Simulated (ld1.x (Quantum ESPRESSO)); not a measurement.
# A PAW potential for nitrogen, from input to tests

Task: generate the file, and judge it by its errors in other configurations, its logarithmic derivatives, its ghosts and its cutoff.

Method: ld1.x (Quantum ESPRESSO) 7.5, LDA (PZ), scalar-relativistic.

## 1. Starting point

The settings as typed:

```json
{
  "element": "nitrogen (N, Z = 7)",
  "type": "PAW",
  "frozen core": "[He]",
  "valence charge": "5",
  "reference configuration": "2s2 2p3",
  "partial waves": "2s (bound): rcut 0.80, rcutus 1.00 bohr; 2s channel at 1.4 Ry: rcut 0.80, rcutus 1.00 bohr; 2p (bound): rcut 1.40, rcutus 1.85 bohr; 2p channel at 4.8 Ry: rcut 1.40, rcutus 1.85 bohr; 3d channel at -0.05 Ry: rcut 1.25, rcutus 1.50 bohr; 3d channel at 2.15 Ry: rcut 1.25, rcutus 1.50 bohr",
  "local potential": "all-electron potential smoothed inside 1.45 bohr (lloc = -1)",
  "core correction": "Bessel-smoothed model core, default radius (core density twice the valence density)",
  "augmentation charge": "BESSEL, radius 0.60 bohr"
}
```

The nodes and maxima of the atom's own shells, from an earlier all-electron run, set the scale for the radii.

All-electron outer shells of the reference configuration (LDA (PZ), scalar-relativistic, ld1.x):

| shell | level (eV) | outermost node (bohr) | outermost maximum (bohr) |
| --- | --- | --- | --- |
| 1s | -381.53 | – | 0.15 |
| 2s | -18.42 | 0.32 | 1.02 |
| 2p | -7.24 | – | 0.97 |

## 2. The generation run

Input file N.in:

```
 &input
   title='N', zed=7., rel=1, dft='PZ', iswitch=3,
   config='[He] 2s2 2p3 3d-2',
   nld=3, rlderiv=2.00, eminld=-3.0, emaxld=5.0, deld=0.02
 /
 &inputp
   pseudotype=3, lpaw=.true., tm=.true., lloc=-1, rcloc=1.45,
   nlcc=.true., new_core_ps=.true.,
   which_augfun='BESSEL', rmatch_augfun=0.60,
   file_pseudopw='N.UPF', file_wfcaegen='ae.wfc', file_wfcncgen='nc.wfc', file_beta='beta', file_chi='chi', file_wfcusgen='us.wfc'
 /
6
2S  1  0   2.00   0.00  0.80  1.00  0.0
2S  1  0   0.00   1.40  0.80  1.00  0.0
2P  2  1   3.00   0.00  1.40  1.85  0.0
2P  2  1   0.00   4.80  1.40  1.85  0.0
3D  3  2  -2.00  -0.05  1.25  1.50  0.0
3D  3  2  -2.00   2.15  1.25  1.50  0.0
 &test
   configts(1)='2s2 2p3'
 /
```

The run is started by

```console
$ ld1.x < N.in > N.out
```

Output in N.out (without the banner and most projector matrices):

```text
     Program LD1 v.7.5
     --------------------------- All-electron run ----------------------------

     N
     scalar relativistic calculation

     atomic number is  7.00
     dft =PZ   lsd =0 sic =0 latt =0  beta=0.20 tr2=1.0E-14
     Exchange-correlation= PZ
                           (   1   1   0   0   0   0   0)
     mesh =1085 r(mesh) =  99.89202 a.u. xmin = -7.00 dx = 0.01250
     1 Ry =  13.60569312 eV, c = 137.03599908

     n l     nl                  e(Ry)          e(Ha)          e(eV)
     1 0     1S 1( 2.00)       -28.0417       -14.0208      -381.5264
     2 0     2S 1( 2.00)        -1.3541        -0.6770       -18.4230
     2 1     2P 1( 3.00)        -0.5323        -0.2661        -7.2419

     final scf error:  6.0E-15 reached in  17 iterations

     Etot =    -108.107674 Ry,     -54.053837 Ha,   -1470.879842 eV

     Ekin =     107.634480 Ry,      53.817240 Ha,    1464.441710 eV
     Encl =    -255.076837 Ry,    -127.538419 Ha,   -3470.497169 eV
     Eh   =      51.617137 Ry,      25.808569 Ha,     702.286933 eV
     Exc  =     -12.282455 Ry,      -6.141228 Ha,    -167.111315 eV

     normalization and overlap integrals

     s(1S/1S) =  1.000000  <r> =   0.2312  <r2> =    0.0723  r(max) =   0.1483
     s(2S/2S) =  1.000000  <r> =   1.3292  <r2> =    2.1490  r(max) =   1.0167
     s(2P/2P) =  1.000000  <r> =   1.4815  <r2> =    2.9062  r(max) =   0.9671

     ------------------------ End of All-electron run ------------------------

     --------------------- Generating PAW atomic setup --------------------

      Generating local potential from pseudized AE potential:
      Matching radius rcloc =   1.4500

      Local pseudo, rcloc= 1.461 Estimated cut-off energy=    11.44 Ry

      Computing core charge for nlcc:

       r > 0.41 : true rho core
      Core charge pseudized with two Bessel functions
      Integrated core pseudo-charge :   1.28
      Wfc-us  2S rcutus= 1.004  Estimated cut-off energy=    43.94 Ry
      Wfc-us  2S rcutus= 1.004  Estimated cut-off energy=    49.34 Ry
      Wfc-us  2P rcutus= 1.830  Estimated cut-off energy=    23.55 Ry
      Wfc-us  2P rcutus= 1.830  Estimated cut-off energy=    23.00 Ry
      Wfc-us  3D rcutus= 1.498  Estimated cut-off energy=    45.19 Ry
      Wfc-us  3D rcutus= 1.498  Estimated cut-off energy=    47.37 Ry

     Required augmentation: BESSEL   radius:    0.600000
     Suggested rho cutoff for augmentation: 274.46 Ry

     Estimated PAW energy =  -26.768578 Ryd

     The PAW screened D coefficients
     0.72353     0.70367     0.00000     0.00000     0.00000     0.00000
     0.70367     0.68086     0.00000     0.00000     0.00000     0.00000
     0.00000     0.00000    -0.62202     0.00379     0.00000     0.00000
     0.00000     0.00000     0.00379     0.71987     0.00000     0.00000
     0.00000     0.00000     0.00000     0.00000    -0.03740    -0.04823
     0.00000     0.00000     0.00000     0.00000    -0.04823    -0.05656

     The PAW descreened D coefficients (US)
     0.47303     0.43354     0.00000     0.00000     0.00000     0.00000
     0.43354     0.39477     0.00000     0.00000     0.00000     0.00000
     0.00000     0.00000     1.25132     1.68457     0.00000     0.00000
     0.00000     0.00000     1.68457     1.62567     0.00000     0.00000
     0.00000     0.00000     0.00000     0.00000    -0.04830    -0.05076
     0.00000     0.00000     0.00000     0.00000    -0.05076    -0.04743

     ------------------- End of pseudopotential generation -------------------

     [... the all-electron block is printed once more ...]


     Computing logarithmic derivative in   2.00945
     Computing logarithmic derivative in   2.00945
     Computing the partial wave expansion
     R is outside the sphere for l=    0 j= 0.00
     R is outside the sphere for l=    0 j= 0.00
     R is outside the sphere for l=    1 j= 0.00
     R is outside the sphere for l=    1 j= 0.00
     R is outside the sphere for l=    2 j= 0.00
     R is outside the sphere for l=    2 j= 0.00

     ---------------------- Testing the pseudopotential ----------------------

     N
     scalar relativistic calculation

     atomic number is  7.00   valence charge is  5.00
     dft = SLA  PZ   NOGX NOGC   lsd =0 sic =0 latt =0  beta=0.20 tr2=1.0E-14
     mesh =1085 r(mesh) =  99.89202 xmin = -7.00 dx = 0.01250

     n l     nl             e AE (Ry)        e PS (Ry)    De AE-PS (Ry)
     1 0     2S   1( 2.00)       -1.35406       -1.35407        0.00001
     2 1     2P   1( 3.00)       -0.53227       -0.53227        0.00000

     eps = 3.5E-16  iter =  4

     Etot =    -108.107674 Ry,     -54.053837 Ha,   -1470.879842 eV
     Etotps =   -26.768590 Ry,     -13.384295 Ha,    -364.205217 eV

     Ekin =      20.494453 Ry,      10.247227 Ha,     278.841243 eV
     Encl =     -51.285697 Ry,     -25.642849 Ha,    -697.777457 eV
     Ehrt =      16.305107 Ry,       8.152554 Ha,     221.842284 eV
     Ecxc =     -12.282453 Ry,      -6.141227 Ha,    -167.111287 eV
     (Ecc =      -3.215751 Ry,      -1.607875 Ha,     -43.752520 eV)

     ---------------------- End of pseudopotential test ----------------------
```

Run time: 0.67 s. Hardware: 1 thread, shared host. This counts the later configuration tests of the new file too.

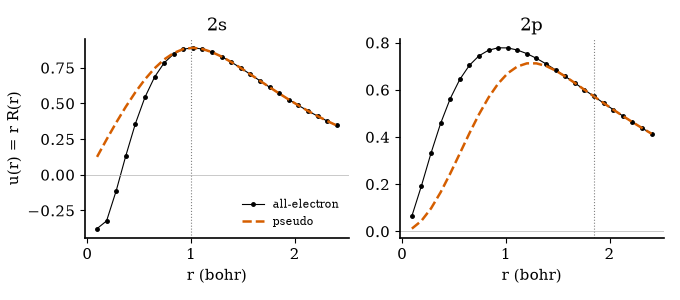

All-electron and pseudo partial waves (2s, 2p), with the matching radii dotted. The curves join 26 sampled radii.

## 3. Configuration tests

Input file N.test.in:

```
 &input
   title='N', zed=7., rel=1, dft='PZ', iswitch=2,
   config='[He] 2s2 2p3 3d-2'
 /
 &test
   file_pseudo='N.UPF', nconf=10,
   configts(1)='2s2 2p3',
   configts(2)='2s2 2p2',
   configts(3)='2s2 2p1',
   configts(4)='2s2 2p0',
   configts(5)='2s1 2p4',
   configts(6)='2s0 2p5',
   configts(7)='2s2 2p2.5',
   configts(8)='2s2 2p3.3',
   configts(9)='2s2 2p3', lsdts(9)=1,
   configts(10)='2s2 2p2', lsdts(10)=1
 /
```

The run is started by

```console
$ ld1.x < N.test.in > N.test.out
```

N.test.out, the pseudopotential blocks:

```text
     ---------------------- Testing the pseudopotential ----------------------

     N
     scalar relativistic calculation

     atomic number is  7.00   valence charge is  5.00
     dft =SLA  PZ   NOGX NOGC   lsd =0 sic =0 latt =0  beta=0.20 tr2=1.0E-14
     mesh =1085 r(mesh) =  99.89202 xmin = -7.00 dx = 0.01250

     n l     nl             e AE (Ry)        e PS (Ry)    De AE-PS (Ry)
     1 0     2S   1( 2.00)       -1.35406       -1.35407        0.00001
     2 1     2P   1( 3.00)       -0.53227       -0.53227        0.00000

     eps = 3.5E-16  iter =  4

     Etot =    -108.107674 Ry,     -54.053837 Ha,   -1470.879842 eV
     Etotps =   -26.768590 Ry,     -13.384295 Ha,    -364.205217 eV

     Ekin =      20.494453 Ry,      10.247227 Ha,     278.841243 eV
     Encl =     -51.285697 Ry,     -25.642849 Ha,    -697.777457 eV
     Ehrt =      16.305107 Ry,       8.152554 Ha,     221.842284 eV
     Ecxc =     -12.282453 Ry,      -6.141227 Ha,    -167.111287 eV
     (Ecc =      -3.215751 Ry,      -1.607875 Ha,     -43.752520 eV)

     ---------------------- End of pseudopotential test ----------------------

     ---------------------- Testing the pseudopotential ----------------------

     N
     scalar relativistic calculation

     atomic number is  7.00   valence charge is  5.00
     dft =SLA  PZ   NOGX NOGC   lsd =0 sic =0 latt =0  beta=0.20 tr2=1.0E-14
     mesh =1085 r(mesh) =  99.89202 xmin = -7.00 dx = 0.01250

     n l     nl             e AE (Ry)        e PS (Ry)    De AE-PS (Ry)
     1 0     2S   1( 2.00)       -2.37034       -2.37102        0.00067
     2 1     2P   1( 2.00)       -1.53000       -1.52780       -0.00219

     eps = 1.2E-16  iter = 12

     Etot =    -107.098414 Ry,     -53.549207 Ha,   -1457.148159 eV
     Etotps =   -25.760318 Ry,     -12.880159 Ha,    -350.486976 eV
     dEtot_ae =       1.009260 Ry
     dEtot_ps =       1.008272 Ry,   Delta E=       0.000988 Ry

     Ekin =      19.520521 Ry,       9.760260 Ha,     265.590217 eV
     Encl =     -45.347954 Ry,     -22.673977 Ha,    -616.990349 eV
     Ehrt =      11.574677 Ry,       5.787338 Ha,     157.481499 eV
     Ecxc =     -11.507561 Ry,      -5.753780 Ha,    -156.568343 eV
     (Ecc =      -3.215751 Ry,      -1.607875 Ha,     -43.752520 eV)

     ---------------------- End of pseudopotential test ----------------------

     ---------------------- Testing the pseudopotential ----------------------

     N
     scalar relativistic calculation

     atomic number is  7.00   valence charge is  5.00
     dft =SLA  PZ   NOGX NOGC   lsd =0 sic =0 latt =0  beta=0.20 tr2=1.0E-14
     mesh =1085 r(mesh) =  99.89202 xmin = -7.00 dx = 0.01250

     n l     nl             e AE (Ry)        e PS (Ry)    De AE-PS (Ry)
     1 0     2S   1( 2.00)       -3.59359       -3.59729        0.00371
     2 1     2P   1( 1.00)       -2.76470       -2.75844       -0.00627  !

     eps = 9.2E-15  iter = 10

     Etot =    -104.969172 Ry,     -52.484586 Ha,   -1428.178337 eV
     Etotps =   -23.634962 Ry,     -11.817481 Ha,    -321.570038 eV
     dEtot_ae =       3.138503 Ry
     dEtot_ps =       3.133628 Ry,   Delta E=       0.004875 Ry

     Ekin =      17.414006 Ry,       8.707003 Ha,     236.929626 eV
     Encl =     -37.527792 Ry,     -18.763896 Ha,    -510.591618 eV
     Ehrt =       7.023435 Ry,       3.511717 Ha,      95.558700 eV
     Ecxc =     -10.544611 Ry,      -5.272306 Ha,    -143.466745 eV
     (Ecc =      -3.215751 Ry,      -1.607875 Ha,     -43.752520 eV)

     ---------------------- End of pseudopotential test ----------------------
```

7 tests gave no usable energy difference (2s2 2p0; 2s1 2p4; 2s0 2p5; 2s2 2p2.5; others); the test run stopped with "negative rho".

The tests as a table, with energies relative to 2s2 2p3.

| valence configuration | charge | ΔE all-electron (eV) | error AE − PS (meV) |
| --- | --- | --- | --- |
| 2s2 2p2 | +1 | 13.732 | +13 |
| 2s2 2p1 | +2 | 42.702 | +66 |

## 4. Scattering by logarithmic derivatives

Taken from the files of the generation run. The phase is arctan(r·u′/u) with u = r·R, unwrapped, with energies in Ry. A pole is an energy at which the radial function vanishes at the test radius. The pseudo phase is shifted by a multiple of π to meet the all-electron one at the reference energy. Levels narrower than the energy grid can be missing from the poles. The last column is the largest difference on the grid between −1 and +1 Ry.

| channel | radius (bohr) | reference (Ry) | poles AE | poles PS | window around the reference with phases within 0.05 rad (Ry) | largest difference near zero (rad) |
| --- | --- | --- | --- | --- | --- | --- |
| s | 2.01 | -1.35 | -0.61 | -0.61 | the whole range | 0.000 |
| p | 2.01 | -0.53 | 0.21 | 0.20 | the whole range | 0.005 |
| d | 2.01 | -0.05 | none | none | the whole range | 0.000 |

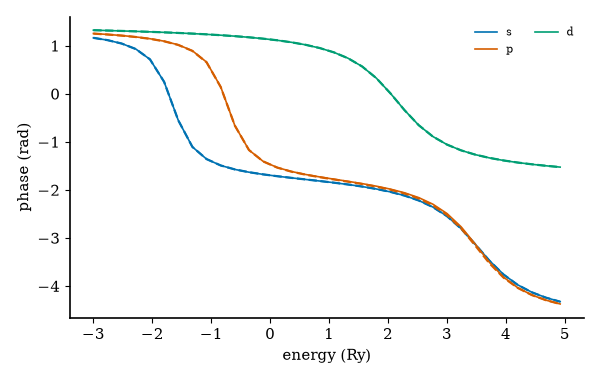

Phases by channel: all-electron solid, pseudo dashed.

## 5. Plane-wave convergence, by spherical Bessel functions

This step uses the generator's waves and projectors in a separate script. Basis: spherical Bessel functions vanishing at 20 bohr, q² up to the cutoff; potential fixed at the reference.

All-electron valence levels (Ry): 2s -1.3541, 2p -0.5323. The lowest levels of each channel (Ry) by cutoff; the last column sums, over occupied levels, occupation times the distance from the level at 400 Ry. A positive value at high cutoff is not a bound level.

| cutoff (Ry) | s #1 | p #1 | d #1 | f #1 | Σ f·Δε (mRy) |
| --- | --- | --- | --- | --- | --- |
| 8 | -1.3400 | -0.1631 | 0.0776 | 0.1198 | 1135.7 |
| 12 | -1.3514 | -0.3813 | 0.0776 | 0.1198 | 458.4 |
| 18 | -1.3519 | -0.5257 | 0.0776 | 0.1198 | 24.2 |
| 21 | -1.3522 | -0.5312 | 0.0776 | 0.1198 | 7.1 |
| 30 | -1.3534 | -0.5320 | 0.0776 | 0.1198 | 2.2 |
| 40 | -1.3539 | -0.5322 | 0.0776 | 0.1198 | 0.6 |
| 50 | -1.3539 | -0.5323 | 0.0776 | 0.1198 | 0.5 |
| 400 | -1.3541 | -0.5323 | 0.0776 | 0.1198 | 0.0 |

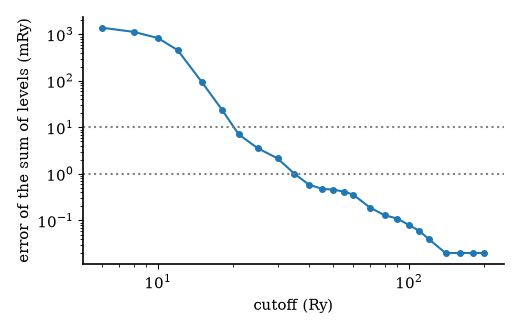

Occupation-weighted error of the valence levels against the cutoff; the dotted lines mark 10 and 1 mRy.

The sum stays within 10 mRy from 21 Ry and within 1 mRy from 40 Ry. The sum leaves out empty levels, which can need more. Ghost test: no level below the all-electron spectrum of its channel (s, p, d, f tested).

## 6. Outcome

| quantity | value |
| --- | --- |
| cutoffs for 10 and 1 mRy, occupied levels | 21 Ry and 40 Ry |
| bound ghosts | none found |
| largest test error (AE − PS) | +66 meV, for 2s2 2p1 (7 tests unsolved) |
| largest phase difference near zero energy, channels read | 0.005 rad |
| lowest eigenvalue of the overlap (Bessel basis) | 0.186 (s) |

What this shows: The worst unpolarised test, 2s2 2p1, is off by 66 meV on 42.7 eV; by total energies transferability rates as fair where solved. The test run broke off, so later configurations gave nothing; the verdict rests on few tests. The potential is soft on the atom at that tolerance: the looser tolerance needs 21 Ry. It is free of bound ghosts as far as tested. Near zero energy the phases of the channels with partial waves agree within 0.005 rad. All of this concerns the isolated atom, not yet a solid.
